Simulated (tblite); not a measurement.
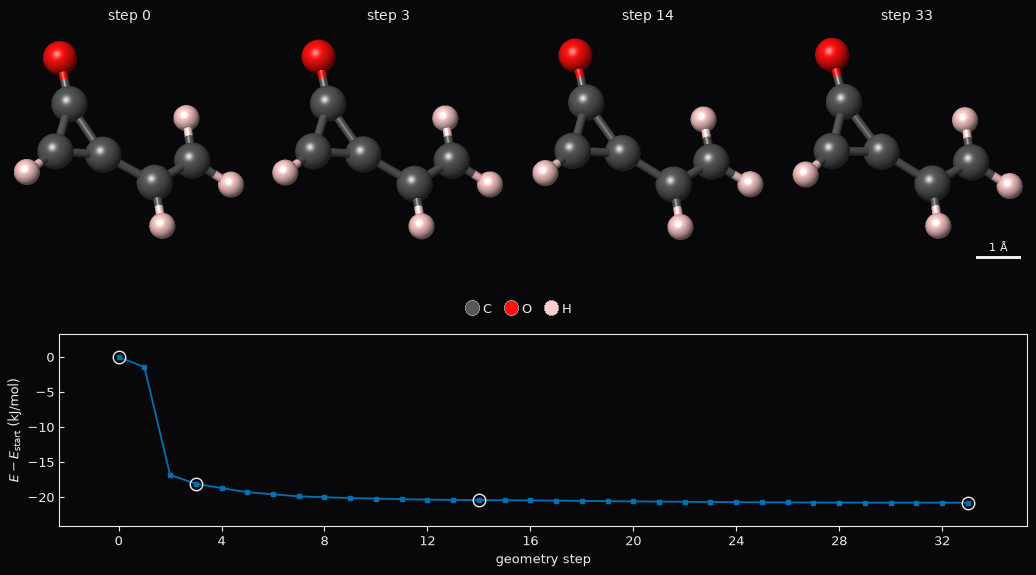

Frames of a relaxation of C5H4O, marked on the history of the run. A ball-and-stick model, seen at a tilt.

Computed with tblite, GFN2-xTB geometry optimisation, gas phase. 

What happens along the run?

Over 33 geometry steps the energy falls by 20.8 kJ/mol. The O atom moves most after the best rigid fit: 0.14 Å. By element the largest moves are O 0.14 Å, C 0.09 Å, H 0.07 Å. Near-neighbour distances that change, for instance: C–C 1.303 → 1.361 Å, C–C 1.406 → 1.437 Å, C–O 1.168 → 1.194 Å, C–H 1.091 → 1.078 Å. Among the angles between lasting bonds that change: C–C–C 144.7° → 152.5°, C–C–C 152.6° → 146.4°, C–C–H 150.3° → 152.6°. The run took 0.12 s on 1 thread of Arm Neoverse V1 (shared host). From step 0 to 3: the O atom moves most (0.04 Å), energy −18.1 kJ/mol. From step 3 to 14: the O atom moves most (0.06 Å), energy −2.33 kJ/mol. From step 14 to 33: an H atom moves most (0.07 Å), energy −0.37 kJ/mol.

```json
{"step": "0", "E − E(0), kJ/mol": "0.00"}
{"step": "1", "E − E(0), kJ/mol": "-1.42"}
{"step": "2", "E − E(0), kJ/mol": "-16.81"}
{"step": "3", "E − E(0), kJ/mol": "-18.07"}
{"step": "4", "E − E(0), kJ/mol": "-18.70"}
{"step": "5", "E − E(0), kJ/mol": "-19.27"}
{"step": "6", "E − E(0), kJ/mol": "-19.58"}
{"step": "7", "E − E(0), kJ/mol": "-19.88"}
{"step": "8", "E − E(0), kJ/mol": "-20.00"}
{"step": "9", "E − E(0), kJ/mol": "-20.12"}
{"step": "10", "E − E(0), kJ/mol": "-20.18"}
{"step": "11", "E − E(0), kJ/mol": "-20.28"}
{"step": "12", "E − E(0), kJ/mol": "-20.34"}
{"step": "14", "E − E(0), kJ/mol": "-20.41"}
{"step": "15", "E − E(0), kJ/mol": "-20.43"}
{"step": "16", "E − E(0), kJ/mol": "-20.45"}
{"step": "17", "E − E(0), kJ/mol": "-20.48"}
{"step": "18", "E − E(0), kJ/mol": "-20.52"}
{"step": "20", "E − E(0), kJ/mol": "-20.60"}
{"step": "21", "E − E(0), kJ/mol": "-20.62"}
{"step": "22", "E − E(0), kJ/mol": "-20.65"}
{"step": "23", "E − E(0), kJ/mol": "-20.68"}
{"step": "25", "E − E(0), kJ/mol": "-20.72"}
{"step": "26", "E − E(0), kJ/mol": "-20.74"}
{"step": "27", "E − E(0), kJ/mol": "-20.75"}
{"step": "28", "E − E(0), kJ/mol": "-20.76"}
{"step": "29", "E − E(0), kJ/mol": "-20.77"}
{"step": "31", "E − E(0), kJ/mol": "-20.77"}
{"step": "32", "E − E(0), kJ/mol": "-20.77"}
{"step": "33", "E − E(0), kJ/mol": "-20.78"}
```
